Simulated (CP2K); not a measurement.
# AlSiNH8 (SMILES [AlH3-][NH2+][SiH3]): PBE/DZVP-MOLOPT-SR-GTH (core potential)

What is the energy change on altering one bond length of AlSiNH8 at PBE/DZVP-MOLOPT-SR-GTH (core potential)? 

Program for the calculation: CP2K 2026.2.

1 further run of the same task is left out (set aside as unsound or not needed).

**1. Starting point**

The species is AlSiNH8 (11 atoms), meant as a singlet with charge 0. As SMILES, `[AlH3-][NH2+][SiH3]`. The coordinates come from a PBE0-D4/def2-TZVP relaxation.

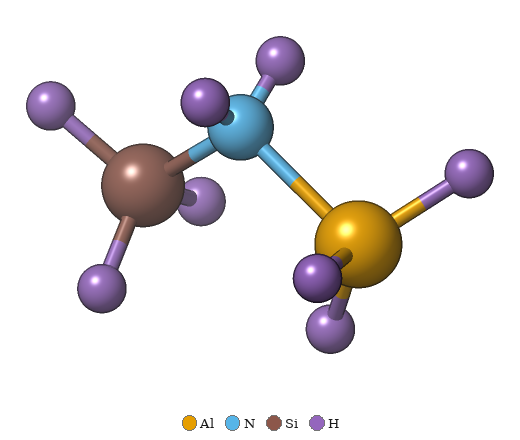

The structure, seen from a chosen angle (aluminium amber, nitrogen blue, silicon brown, hydrogen purple).

**2. The energy at PBE/DZVP-MOLOPT-SR-GTH (core potential)**

The input, mol.inp:

```
&GLOBAL
  PROJECT_NAME mol
  RUN_TYPE ENERGY
  PRINT_LEVEL MEDIUM
&END

&FORCE_EVAL
  METHOD Quickstep
  &DFT
    BASIS_SET_FILE_NAME BASIS_MOLOPT
    POTENTIAL_FILE_NAME GTH_POTENTIALS
    CHARGE 0
    MULTIPLICITY 1
    # Quickstep
    &QS
      METHOD GPW
      EPS_DEFAULT 1.0E-10
    &END
    &MGRID
      CUTOFF 400
      REL_CUTOFF 50
      NGRIDS 4
    &END
    &POISSON
      PERIODIC NONE
      POISSON_SOLVER MULTIPOLE
    &END
    # self-consistent field
    &SCF
      SCF_GUESS ATOMIC
      EPS_SCF 1.0E-06
      MAX_SCF 40
      &OT ON
        MINIMIZER DIIS
        PRECONDITIONER FULL_SINGLE_INVERSE
      &END
      &OUTER_SCF
        EPS_SCF 1.0E-06
        MAX_SCF 10
      &END
    &END
    # functional
    &XC
      &XC_FUNCTIONAL PBE
      &END
    &END
    &PRINT
      &MOMENTS
        PERIODIC F
        REFERENCE COM
        MAX_MOMENT 1
      &END
      &MO_CUBES
        NLUMO 3
        NHOMO -1
        WRITE_CUBE F
      &END
      &HIRSHFELD OFF
      &END
    &END
  &END
  &SUBSYS
    # vacuum box
    &CELL
      ABC [angstrom] 11.2 11.7 10.3
      PERIODIC NONE
    &END
    &COORD
      Al    -0.900100     1.211100    -0.740800
      N     -0.028300     0.143500     0.802700
      Si     0.876200    -1.248700     0.128600
      H     -0.721100     0.091900    -1.882400
      H      0.093800     2.465300    -0.806700
      H     -2.377200     1.435300    -0.165100
      H      0.566700     0.786500     1.316700
      H     -0.768500    -0.144800     1.435900
      H      1.651500    -1.882900     1.228300
      H      1.794800    -0.716800    -0.896700
      H     -0.122500    -2.197400    -0.400100
    &END
    &TOPOLOGY
      &CENTER_COORDINATES
      &END
    &END
    &KIND Al
      BASIS_SET DZVP-MOLOPT-SR-GTH-q3
      POTENTIAL GTH-PBE-q3
    &END
    &KIND N
      BASIS_SET DZVP-MOLOPT-SR-GTH-q5
      POTENTIAL GTH-PBE-q5
    &END
    &KIND Si
      BASIS_SET DZVP-MOLOPT-SR-GTH-q4
      POTENTIAL GTH-PBE-q4
    &END
    &KIND H
      BASIS_SET DZVP-MOLOPT-SR-GTH-q1
      POTENTIAL GTH-PBE-q1
    &END
  &END
&END
```

Command:

```sh
OMP_NUM_THREADS=1 cp2k.psmp -i mol.inp -o mol.out
```

Log:

```text
CP2K| version string:                                       CP2K version 2026.2
[...]
 GLOBAL| Method name                                                        CP2K
[...]
 GLOBAL| Run type                                                         ENERGY
[...]
 DFT| Spin restricted Kohn-Sham (RKS) calculation                            RKS
 DFT| Multiplicity                                                             1
[...]
 DFT| Charge                                                                   0
[...]
 FUNCTIONAL| PBE:
 QS| Method:                                                                 GPW
[...]
 QS| Density cutoff [a.u.]:                                                200.0
[...]
 QS| Relative density cutoff [a.u.]:                                        25.0
[...]
                             - Atoms:                                         11
[...]
                             - Spherical basis functions:                     79
[...]
 Number of electrons:                                                         20
[...]
     1 OT DIIS     0.80E-01    1.4     0.19338396       -17.7126559307 -1.77E+01
[...]
     4 OT DIIS     0.80E-01    1.5     0.00000047       -20.6374849408 -9.04E-11
  *** SCF run converged in     4 steps ***
[...]
  Overlap energy of the core charge distribution:               0.00000020209750
  Self energy of the core charge distribution:                -52.03429877431911
  Core Hamiltonian energy:                                     14.77950760189368
  Hartree energy:                                              23.96828966099853
  Exchange-correlation energy:                                 -7.35098363147446
  Total energy:                                               -20.63748494080387
[...]
                     Mulliken Population Analysis
 #  Atom  Element  Kind  Atomic population                           Net charge
       1     Al       1          3.408149                             -0.408149
       2     N        2          5.299353                             -0.299353
       3     Si       3          3.985038                              0.014962
       4     H        4          0.932034                              0.067966
       5     H        4          0.926600                              0.073400
       6     H        4          0.927081                              0.072919
       7     H        4          0.851696                              0.148304
       8     H        4          0.851383                              0.148617
       9     H        4          0.943991                              0.056009
      10     H        4          0.936410                              0.063590
      11     H        4          0.938263                              0.061737
 # Total charge                             20.000000                 -0.000000
[...]
  Dipole moment [Debye]
    X=  0.1931643E+01 Y= -0.2423599E+01 Z=  0.3367535E+01  Total=      4.5766113
[...]
 HOMO - LUMO gap [eV] :    4.937948
 ENERGY| Total FORCE_EVAL ( QS ) energy [hartree]            -20.637484940803873
[...]
```

Run time: 67 s. Hardware: 1 thread of Arm Neoverse V2, shared host; peak memory 0.97 GiB.

**3. The distorted shape, same level**

The input, run.inp:

```
&GLOBAL
 PROJECT_NAME run
 RUN_TYPE ENERGY
 PRINT_LEVEL MEDIUM
&END GLOBAL

&FORCE_EVAL
 METHOD QS
 &DFT
  BASIS_SET_FILE_NAME BASIS_MOLOPT
  POTENTIAL_FILE_NAME GTH_POTENTIALS
  CHARGE 0
  MULTIPLICITY 1
  &QS
   METHOD GPW
   EPS_DEFAULT 1.0E-10
  &END QS
  &MGRID
   CUTOFF 400
   REL_CUTOFF 50
   NGRIDS 4
  &END MGRID
  &POISSON
   PERIODIC NONE
   POISSON_SOLVER MULTIPOLE
  &END POISSON
  &SCF
   SCF_GUESS ATOMIC
   EPS_SCF 1.0E-06
   MAX_SCF 30
   &OT ON
    MINIMIZER CG
    PRECONDITIONER FULL_ALL
   &END OT
   &OUTER_SCF
    EPS_SCF 1.0E-06
    MAX_SCF 10
   &END OUTER_SCF
  &END SCF
  &XC
   &XC_FUNCTIONAL PBE
   &END XC_FUNCTIONAL
  &END XC
  &PRINT
   &MOMENTS
    PERIODIC F
    REFERENCE COM
    MAX_MOMENT 1
   &END MOMENTS
   &MO_CUBES
    NLUMO 5
    NHOMO -1
    WRITE_CUBE F
   &END MO_CUBES
   &HIRSHFELD OFF
   &END HIRSHFELD
  &END PRINT
 &END DFT
 &SUBSYS
  &CELL
   ABC [angstrom] 12.4 11.7 10.3
   PERIODIC NONE
  &END CELL
  &COORD
   SCALED T
   Al   0.49854431   0.59206410   0.44975243
   N    0.56885077   0.50081624   0.59960680
   Si   0.64179431   0.38182479   0.53416019
   H    0.51297980   0.49640598   0.33891748
   H    0.57869754   0.69926068   0.44335437
   H    0.28412504   0.62655667   0.55036087
   H    0.61683464   0.55577350   0.64950971
   H    0.50915722   0.47617521   0.66108252
   H    0.70431851   0.32761966   0.64092718
   H    0.71587496   0.42728632   0.43461650
   H    0.56125399   0.30073932   0.48283010
  &END COORD
  &KIND Al
   BASIS_SET DZVP-MOLOPT-SR-GTH-q3
   POTENTIAL GTH-PBE-q3
  &END KIND
  &KIND N
   BASIS_SET DZVP-MOLOPT-SR-GTH-q5
   POTENTIAL GTH-PBE-q5
  &END KIND
  &KIND Si
   BASIS_SET DZVP-MOLOPT-SR-GTH-q4
   POTENTIAL GTH-PBE-q4
  &END KIND
  &KIND H
   BASIS_SET DZVP-MOLOPT-SR-GTH-q1
   POTENTIAL GTH-PBE-q1
  &END KIND
 &END SUBSYS
&END FORCE_EVAL
```

Command:

```sh
OMP_NUM_THREADS=1 cp2k.psmp -i run.inp > run.out 2>&1
```

Log, cut to the lines that bear on the results:

```text
CP2K| version string:                                       CP2K version 2026.2
[...]
 GLOBAL| Method name                                                        CP2K
[...]
 GLOBAL| Run type                                                         ENERGY
[...]
 DFT| Spin restricted Kohn-Sham (RKS) calculation                            RKS
 DFT| Multiplicity                                                             1
[...]
 DFT| Charge                                                                   0
[...]
 FUNCTIONAL| PBE:
 QS| Method:                                                                 GPW
[...]
 QS| Density cutoff [a.u.]:                                                200.0
[...]
 QS| Relative density cutoff [a.u.]:                                        25.0
[...]
                             - Atoms:                                         11
[...]
                             - Spherical basis functions:                     79
[...]
 Number of electrons:                                                         20
[...]
     1 OT CG       0.15E+00    1.5     0.26717221       -17.6065674071 -1.76E+01
[...]
     4 OT CG       0.95E-01    1.6     0.00000025       -20.5143749493 -5.93E-11
  *** SCF run converged in     4 steps ***
[...]
  Overlap energy of the core charge distribution:               0.00000020130057
  Self energy of the core charge distribution:                -52.03429877431911
  Core Hamiltonian energy:                                     14.68931229744255
  Hartree energy:                                              24.08756182018935
  Exchange-correlation energy:                                 -7.25695049391466
  Total energy:                                               -20.51437494930130
[...]
                     Mulliken Population Analysis
 #  Atom  Element  Kind  Atomic population                           Net charge
       1     Al       1          3.496797                             -0.496797
       2     N        2          5.275501                             -0.275501
       3     Si       3          3.975703                              0.024297
       4     H        4          0.915515                              0.084485
[...]
  Dipole moment [Debye]
    X=  0.2672726E+01 Y= -0.2667545E+01 Z=  0.3215864E+01  Total=      4.9599440
[...]
 HOMO - LUMO gap [eV] :    2.884901
 ENERGY| Total FORCE_EVAL ( QS ) energy [hartree]            -20.514374949301295
[...]
```

Run time: 88 s. Hardware: 1 thread of Arm Neoverse V2, shared host; peak memory 1.1 GiB.

**4. What came out**

Level: PBE/DZVP-MOLOPT-SR-GTH (core potential).

```
                                                          quantity         value
                                         first shape: total energy  -20.63748 Eh
                                        first shape: dipole moment        4.58 D
                                          first shape: HOMO energy      -6.10 eV
                                          first shape: LUMO energy      -1.16 eV
                                        first shape: HOMO–LUMO gap       4.94 eV
                                     distorted shape: total energy  -20.51437 Eh
                                    distorted shape: dipole moment        4.96 D
                                      distorted shape: HOMO energy      -4.19 eV
                                      distorted shape: LUMO energy      -1.30 eV
                                    distorted shape: HOMO–LUMO gap       2.88 eV
energy change with the Al1–H6 bond stretched from 1.601 to 2.882 Å      3.350 eV
```

**Reading.** With the Al1–H6 bond stretched from 1.601 to 2.882 Å the energy rises by 3.35 eV (77 kcal/mol). The first shape isn't relaxed at this level, so the change isn't measured from a minimum.
